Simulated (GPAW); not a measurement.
# Full monolayers on W(100): dipole and work function

One adsorbate to each surface atom of W(100). How do the overlayers move the work function, and does the slab's dipole account for it?

**Method.** GPAW 26.7.0, plane waves with PAW setups, PBE; 5 layers of W at the tabulated lattice constant, the lower ones held, adsorbate and upper ones relaxed in a 1×1 cell of 9.986 Å², a dipole layer in the vacuum. The dipole counts positive along the outward normal of the covered face; e/ε0 = 180.95 V Å.

Results, with one row withheld:

| adsorbate | height (Å) | dipole (e Å) | bare face (eV) | covered face (eV) |
| --- | --- | --- | --- | --- |
| CO | 0.80 | −0.1401 | 4.28 | 6.81 |
| Cl | 1.79 | −0.0582 | 4.26 | 5.31 |
| B | 1.40 | −0.0464 | 4.26 | 5.10 |
| S | 1.17 | −0.0152 | 4.25 | 4.53 |
| Si | 1.24 | −0.0048 | 4.27 | 4.36 |
| N | 0.35 | 0.0355 | 4.20 | 3.56 |
| Li | 1.81 | 0.0638 | 4.24 | 3.08 |
| OH | 1.44 | 0.0954 | 4.26 | 2.53 |
| Mg | 1.81 | 0.0681 | 4.24 | ? |

**Question.** What is the work function of the face covered with Mg?

Worked answer. A layer of dipoles p on area A makes a potential step of −e p/(ε0 A), so the covered face lies below the bare one by 180.95 × 0.0681 / 9.986 = 1.23 eV, which gives 4.24 − 1.23 = 3.01 eV; the run gives 3.01 eV. Over the whole set the covered face runs from 6.81 eV (CO) to 2.53 eV (OH), while the bare lower face stays between 4.20 and 4.28 eV. Among the 7 single atoms electronegativity alone doesn't order the step (r = 0.63); CO and OH stand apart, since a molecule brings its own dipole. The agreement is built in: with a dipole layer the step equals the dipole term up to numerical noise, so it checks the arithmetic, not the physics. N moves the work function against the sign that electronegativity suggests: at a full monolayer the height of the layer and the charge pushed back into the metal count as much as the charge that the atom draws.

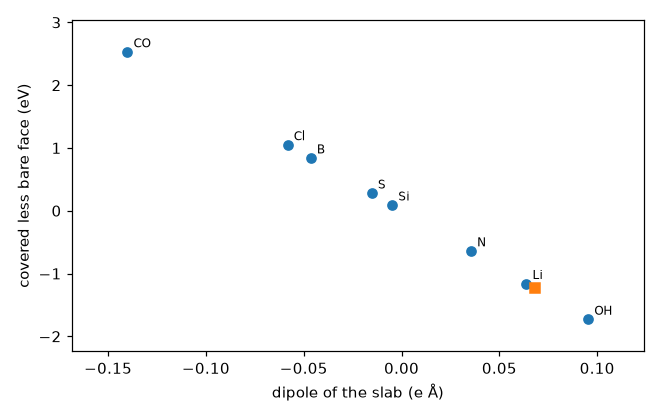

Step between the faces against the dipole; the square is the withheld run.

**Limits.** One starting site was tried for each adsorbate, and a full monolayer is often more than a real surface holds. 5 layers are thin, so the bare face feels the overlayer. No run was spin-polarised, so magnetic states weren't tested.

Wall times in the study that this comes from, which may hold more runs than are used here (GPAW, PBE, k-mesh 10×10), on shared hosts:

| run | formula | atoms | cutoff | hardware | runs | wall time |
| --- | --- | --- | --- | --- | --- | --- |
| relaxation | various | 6 to 7 | 400 eV to 500 eV | 1 thread of Arm Neoverse V2 | 4 | 36 to 61 min each |
| whole script | various | 6 to 7 | 400 eV to 500 eV | 1 thread of Arm Neoverse V2 | 4 | 3.7 to 8.8 min each |
| relaxation | LiW5 | 6 | 400 eV | 1 thread of Intel Xeon at 2.80GHz (Skylake/Cascade Lake) | 1 | 36 min |
| whole script | LiW5 | 6 | 400 eV | 1 thread of Intel Xeon at 2.80GHz (Skylake/Cascade Lake) | 1 | 4.8 min |
| relaxation | W5S; W5N; W5Cl | 6 | 400 eV to 500 eV | 1 thread of Arm Neoverse V1 | 3 | 25 to 49 min each |
| whole script | W5S; W5N; W5Cl | 6 | 400 eV to 500 eV | 1 thread of Arm Neoverse V1 | 3 | 2.8 to 4.9 min each |
| relaxation | BW5 | 6 | 500 eV | 1 thread of Intel Xeon Platinum 8488C (Sapphire Rapids) | 1 | 87 min |
| whole script | BW5 | 6 | 500 eV | 1 thread of Intel Xeon Platinum 8488C (Sapphire Rapids) | 1 | 13 min |
